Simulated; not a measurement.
CH$_{4}$F$_{2}$Si···NH$_{3}$

The calculation's input:

```
crystal:
  periodic: [false, false, false]
  atoms:
    - { symbol: Si, position_ang: [-1.168208, 0.21782, -0.180089] }
    - { symbol: "N", position_ang: [1.247739, -0.697404, 1.574937] }
    - { symbol: F, position_ang: [-2.472546, 0.726651, -1.000571] }
    - { symbol: F, position_ang: [-1.019327, 1.260588, 1.058645] }
    - { symbol: H, position_ang: [-1.515041, -1.117385, 0.346712] }
    - { symbol: H, position_ang: [1.38587, -0.617504, 0.56945] }
    - { symbol: C, position_ang: [0.307802, 0.344456, -1.317302] }
    - { symbol: H, position_ang: [0.568606, -1.43571, 1.746877] }
    - { symbol: H, position_ang: [0.853075, 0.177631, 1.913007] }
    - { symbol: H, position_ang: [1.102921, 0.970957, -0.886388] }
    - { symbol: H, position_ang: [-0.015832, 0.814346, -2.260297] }
    - { symbol: H, position_ang: [0.724741, -0.644447, -1.564981] }
basis:
  gaussian: { orbitals: def2-SVP }
hamiltonian:
  xc: b3lyp
  dispersion: d4
relax:
  f_tol: 0.03
  max_steps: 50
output:
  orbitals: {}
```

Command:

```sh
dft run input.yaml --threads 2 --pin off --max-ram 3072MiB --backend cpu --events-out ev --progress --plain --runs-dir out
```

The fields are those of the run's last geometry, not of the input's.

Method: RKS B3LYP-D4/def2-SVP.

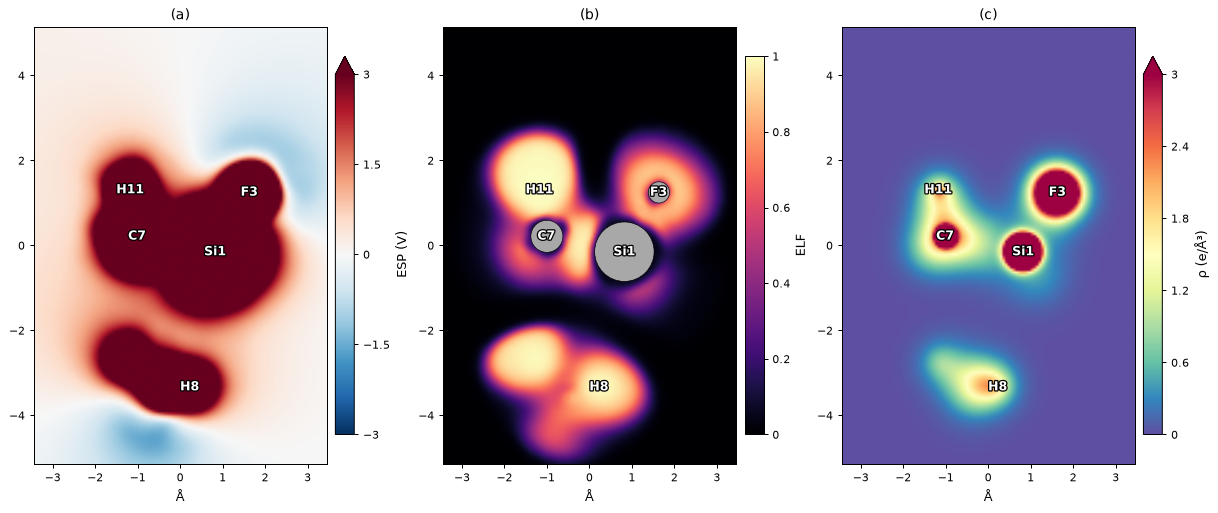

Figure 1. (a) molecular electrostatic potential; (b) electron localisation function; (c) electron density on the plane of atoms Si1, C7 and H11. Grey discs cover the atomic cores in the ELF map.

Interpret the plot.

- Atoms in the plane: Si, F, C and H.
- Si–F (1.62 Å): the density is about 1 e/Å³ at the midpoint; the ELF peaks at about 0.85 in the valence shell of F, 0.6 Å from its nucleus, and is about 0.50 at the midpoint.
- C–Si (1.86 Å): ρ at the midpoint is about 1 e/Å³; the ELF peaks at about 0.95 between the atoms: a covalent bond.
- C–H (1.10 Å): ρ is about 1.9 e/Å³ halfway; the ELF climbs to about 1 towards the hydrogen, as it does in any bond to H; a covalent bond by its length.
- The ELF also peaks beside F3, away from the bonds: lone-pair regions.
- Outside the dense part of the complex the potential is most negative (−1.6 V) near N2, which lies off the plane.

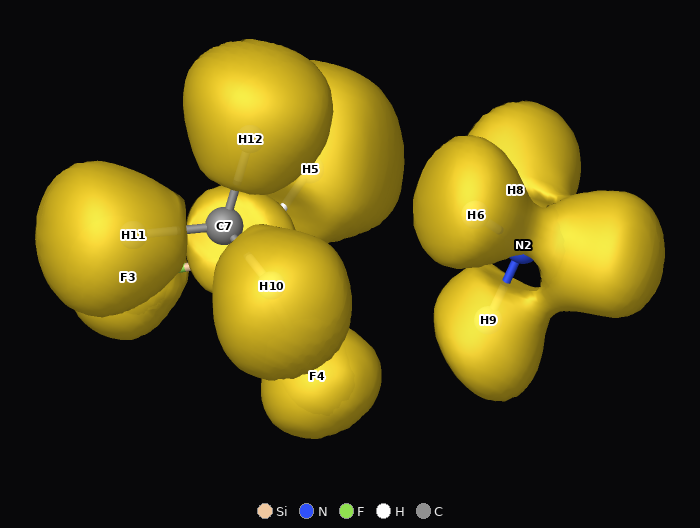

Figure 2. Isosurface of the electron localisation function at 0.8 (yellow), seen from one side. Core shells and regions of very low density are left out.

Identify the bonds, lone pairs and shells in this picture.

At this value the surface marks out one region between bonded C–Si atoms (shared pairs), four regions around hydrogen nuclei, two regions wrapped around F (its lone pairs, merged into a ring or cap) and one joined region spread over several atoms (H, N), in which their bonds and any lone pairs are merged. Along the contacts the grid gives the following. F4···H9 (2.32 Å): the ELF dips to about 0 between them; by its geometry a hydrogen bond between the two molecules, with no shared pair.

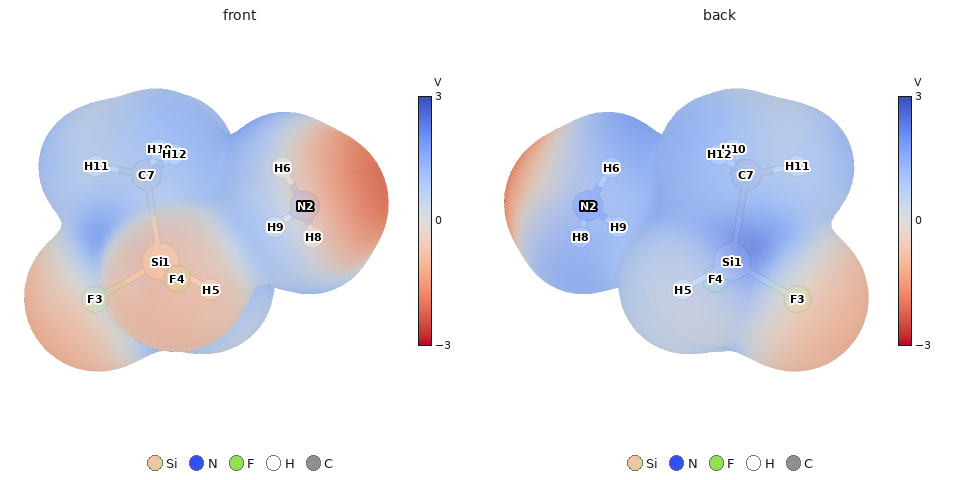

Figure 3. The electrostatic potential painted on the density surface at 0.002 e/bohr³, seen from the front and from behind; the colour scale runs from red (negative) to blue (positive).

Which sites attract a positive test charge, and which a negative one?

A positive charge is drawn to the negative regions and a negative charge to the positive ones. The most negative region (about −1.9 V) lies over N2, the most positive (about +1.9 V) over Si1. N2 is a likely acceptor of a hydrogen bond.

Cost: the B3LYP-D4/def2-SVP relaxation behind this (12 atoms in its input) needed 36 s on 2 threads of Arm Neoverse N1, with a peak memory of 0.24 GiB. The host was shared, and the program was a development build.
